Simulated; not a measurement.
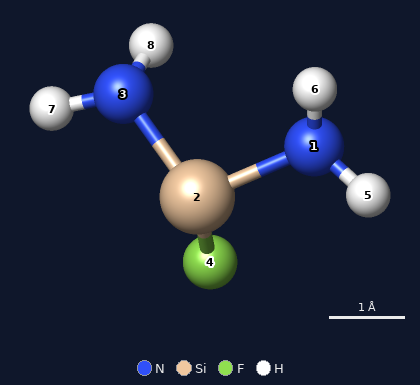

**Figure 1.** The input geometry (ball-and-stick view, seen at a tilt; atoms are numbered from 1 in the order of the input).

SiN2H4F: frequency calculation

- system: SiN2H4F, multiplicity 2
- method: HF/STO-3G, UHF

The geometry was optimised with HF/STO-3G. Figures and captions count atoms from 1; the log counts them from 0 in places.

Log:
```
Functional definition: HF
  name "HF"
  exchange = exact_x
  correlation = 0
396 factors; integrals over basis functions are off by at most 1.2e-5 eV
mean field evaluation 1: about -13425.0599 eV, gradient 1.6e1 eV
mean field evaluation 2: about -13425.1502 eV, gradient 1.6e1 eV
mean field evaluation 4: about -13427.3857 eV, gradient 1.4e0 eV
mean field evaluation 8: about -13427.4324 eV, gradient 7.7e-4 eV
mean field -13427.43080866 eV, -493.4489807788 hartree, gradient 5.0e-5 eV, S^2 0.755940; 0 other end points of the search recorded, 0 dependent functions left out
the calculation of the forces begins
reference -13427.43080866 eV, -493.4489807788 hartree; 21, 20 occupied and 7, 8 virtual orbitals, 396 factors
these checks for a lower state are left out or cut short: stability, starts, cluster_reference, orbital_swaps, neighbouring_geometries, increment
396 factors; integrals over basis functions are off by at most 1.2e-5 eV
mean field evaluation 16: about -13427.4307 eV, gradient 1.5e-4 eV
mean field -13427.43071892 eV, -493.4489774809 hartree, gradient 1.3e-6 eV, S^2 0.755922; 0 other end points of the search recorded, 0 dependent functions left out
[... from here on the field's lines of each further geometry are left out, up to the last ...]
the calculation of the forces begins
reference -13427.43076544 eV, -493.4489791904 hartree; 21, 20 occupied and 7, 8 virtual orbitals, 396 factors
these checks for a lower state are left out or cut short: stability, starts, cluster_reference, orbital_swaps, neighbouring_geometries, increment
396 factors; integrals over basis functions are off by at most 1.2e-5 eV
mean field -13427.43076453 eV, -493.4489791572 hartree, gradient 1.3e-6 eV, S^2 0.755932; 0 other end points of the search recorded, 0 dependent functions left out
the calculation of the forces begins
reference -13427.43076453 eV, -493.4489791572 hartree; 21, 20 occupied and 7, 8 virtual orbitals, 396 factors
Total energy: -13427.43080866 eV, -493.4489807788 hartree
Atom 0 at    -0.902374     0.992602    -0.381749 Å, force    -0.000095     0.000140     0.000013 eV/Å
Atom 1 at     0.525873     0.023711    -0.618907 Å, force     0.000149    -0.000521    -0.000397 eV/Å
Atom 2 at     0.830136    -0.663505     0.950098 Å, force    -0.000406     0.000140    -0.000431 eV/Å
Atom 3 at     0.074744    -1.150651    -1.642916 Å, force     0.000148     0.000512     0.000497 eV/Å
Atom 4 at    -1.212635     1.545674    -1.184415 Å, force    -0.000063    -0.000056    -0.000026 eV/Å
Atom 5 at    -0.857951     1.628091     0.418520 Å, force     0.000165    -0.000239     0.000106 eV/Å
Atom 6 at     1.607944    -1.322795     1.006080 Å, force     0.000349    -0.000023     0.000040 eV/Å
Atom 7 at     0.026362    -1.110328     1.397690 Å, force    -0.000248     0.000045     0.000199 eV/Å
Dipole moment:     0.274680     0.245332    -0.105275 e Å
Vibrations: 143.74 184.22 283.60 330.19 371.74 562.82 621.47 864.33 963.38 1000.98 1076.30 1151.63 1987.07 1996.54 3958.21 3964.88 4143.96 4148.97 cm⁻¹, zero-point energy 1.720529 eV
```

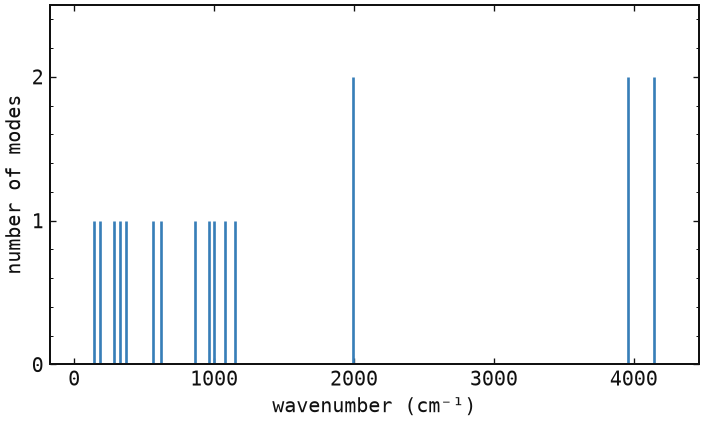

**Figure 2.** Harmonic vibrational wavenumbers from the force constants; neighbouring modes closer than 18 cm⁻¹ are counted in one stick. 18 modes from 144 to 4149 cm⁻¹, none imaginary.

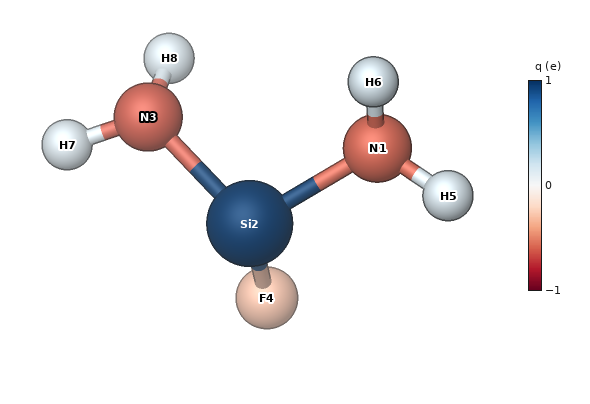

**Figure 3.** Mulliken charges, as the colour of each atom (ball-and-stick view, seen at a tilt; atoms are numbered from 1 in the order of the input). By element: N −0.61 to −0.59, Si +0.97, F −0.33 and H +0.13 to +0.15 e.

The run was set up as follows.

Input:
```yaml
basis:
  gaussian:
    orbitals: STO-3G
crystal:
  periodic: [false, false, false]
  atoms:
    - {symbol: N, position_ang: [-0.902374, 0.992602, -0.381749]}
    - {symbol: Si, position_ang: [0.525873, 0.023711, -0.618907]}
    - {symbol: "N", position_ang: [0.830136, -0.663505, 0.950098]}
    - {symbol: F, position_ang: [0.074744, -1.150651, -1.642916]}
    - {symbol: H, position_ang: [-1.212635, 1.545674, -1.184415]}
    - {symbol: H, position_ang: [-0.857951, 1.628091, 0.418520]}
    - {symbol: H, position_ang: [1.607944, -1.322795, 1.006080]}
    - {symbol: H, position_ang: [0.026362, -1.110328, 1.397690]}
magnetization:
  spin_polarized: true
  initial_magnetization: 1
hamiltonian:
  xc: hf
phonons:
  temperatures: {t_min: 298.15, t_max: 298.15, t_step: 1}
```

Command:
```bash
dft run job.yaml --threads 1 --pin off --max-ram 3480MiB --events-out events.jsonl --progress --plain --runs-dir runs
```

Summary:

| quantity | value |
| --- | --- |
| outcome | converged |
| total energy | −493.448981 hartree |
| basis functions | 28 |
| largest force | 0.001 eV/Å |
| ⟨S²⟩ | 0.756 |
| zero-point energy | 0.063228 hartree |
| dipole moment | 1.84 D |
| wavenumbers, lowest and highest | 144 and 4149 cm⁻¹ |
| hardware | 1 thread of Arm Neoverse V1, 112 GiB of memory available, shared host |
| wall time | 20 s |
| peak memory | 0.082 GiB |
